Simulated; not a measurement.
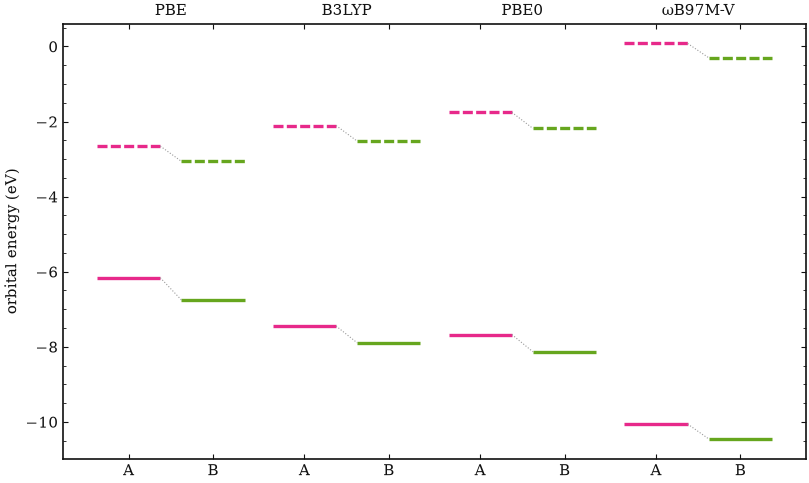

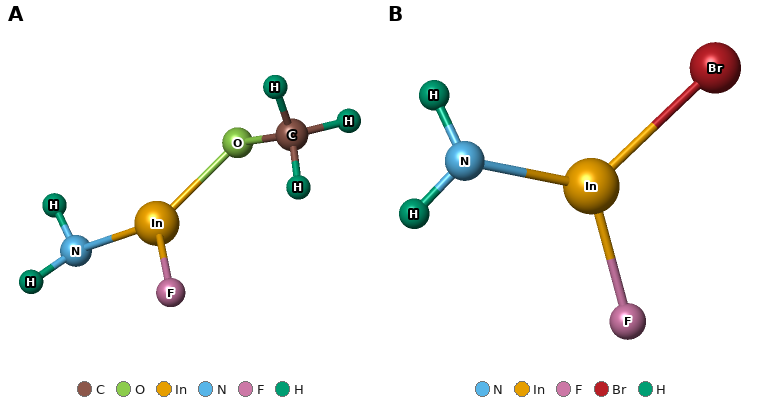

One change: A, CH₅FInNO (SMILES C[O][In]([NH2])[F]), becomes B, InNH₂BrF (SMILES [NH2][In]([F])[Br]). CH₃O (bound through O) on In is replaced by Br. HOMO (solid) and LUMO (dashed) computed in def2-TZVPP at PBE0-D4/def2-TZVP geometries, both minima by their frequencies, gas phase. Empty levels above zero depend strongly on the basis.

What does the change do to HOMO and LUMO?

PBE: the HOMO falls by 0.59 eV, the LUMO falls by 0.41 eV, and the separation goes from 3.51 to 3.69 eV. B3LYP: the HOMO falls by 0.45 eV, the LUMO falls by 0.42 eV, and the separation goes from 5.34 to 5.37 eV. PBE0: the HOMO falls by 0.46 eV, the LUMO falls by 0.43 eV, and the separation goes from 5.92 to 5.95 eV. ωB97M-V: the HOMO falls by 0.40 eV, the LUMO falls by 0.38 eV, and the separation goes from 10.14 to 10.15 eV.

Do the functionals agree on the effect?

They agree on the direction for both levels; the HOMO shift lies between −0.59 and −0.40 eV and the LUMO shift between −0.43 and −0.38 eV, while the separations themselves differ by up to 6.6 eV between functionals.

Caveats: core potentials past krypton; spin-orbit coupling is left out, and with In it can shift these values; one conformer of each flexible molecule.
